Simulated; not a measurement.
# Y on the Ir(111) surface

Y atoms on one face of an Ir(111) slab of four planes, one for every nine atoms of the outermost plane. The atoms were relaxed with PBE. Deeper planes are drawn paler.

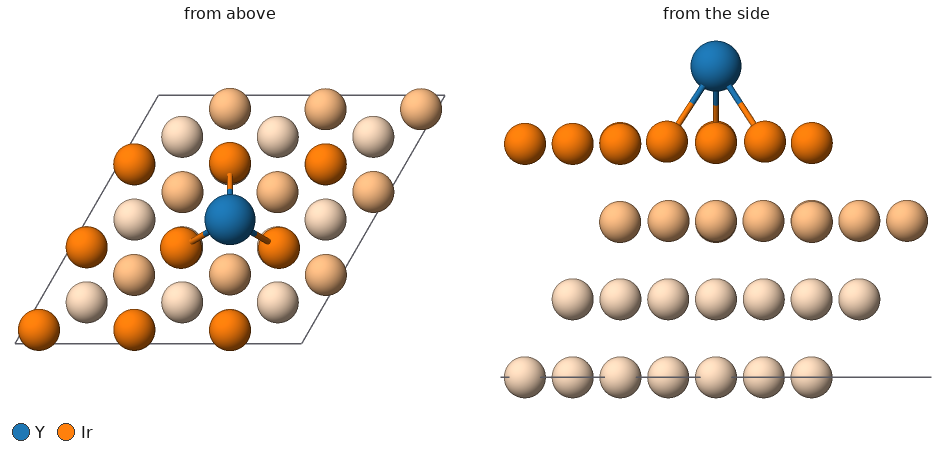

Each Y sits in a hollow between three atoms, 2.18 Å above the outermost plane of Ir, with Y–Ir distances of 2.68 Å. No atom of the second plane lies below it, which makes it the fcc hollow. Whether another site would be lower in energy isn't told by this run.

Cost of the run (relaxation of atoms, PBE, YIr36, 37 atoms, k-mesh 4×4×1, cutoff 420 eV): 19 min of wall time on 4 threads of Arm Neoverse V1, shared host.
